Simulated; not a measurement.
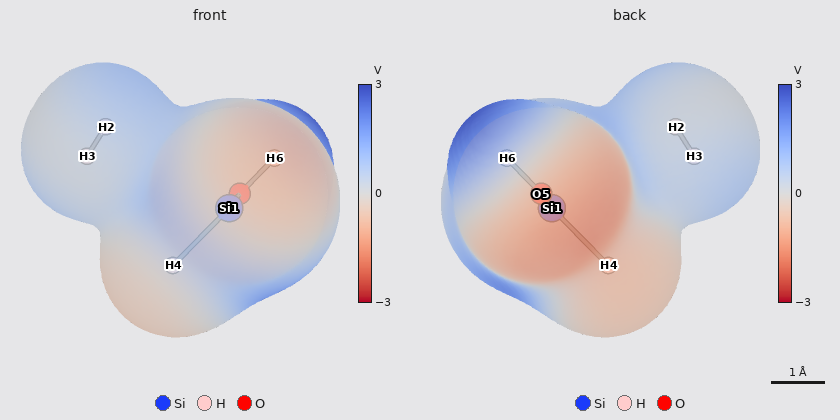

Figure 1: H2OSi···H2. The electrostatic potential painted on the density surface at 0.002 e/bohr³, seen from the front and from behind; the colour scale runs from red (negative) to blue (positive).

All numbers below come from an electronic-structure code, RKS BHLYP/cc-pVDZ.

```tsv
atom	x (Å)	y (Å)	z (Å)
Si	-1.0054	0.0806	0.3076
H	1.5960	0.0916	1.4517
H	1.8156	0.2777	0.7518
H	-0.2748	0.9450	-0.7191
O	-0.9325	-1.3276	-0.6102
H	-1.3417	-2.0832	-0.1882
```

> Where is the surface potential most negative and most positive?

The most negative region (about −1.6 V) lies over O5, the most positive (about +2.6 V) over H6. O5 is a likely acceptor of a hydrogen bond.

The BHLYP/cc-pVDZ relaxation behind this (6 atoms in its input) took 9.4 s (wall time) on one thread of Intel Xeon at 2.6 GHz (Ice Lake), with a peak memory of 0.12 GiB. The host was shared with other jobs. The program was a development build.
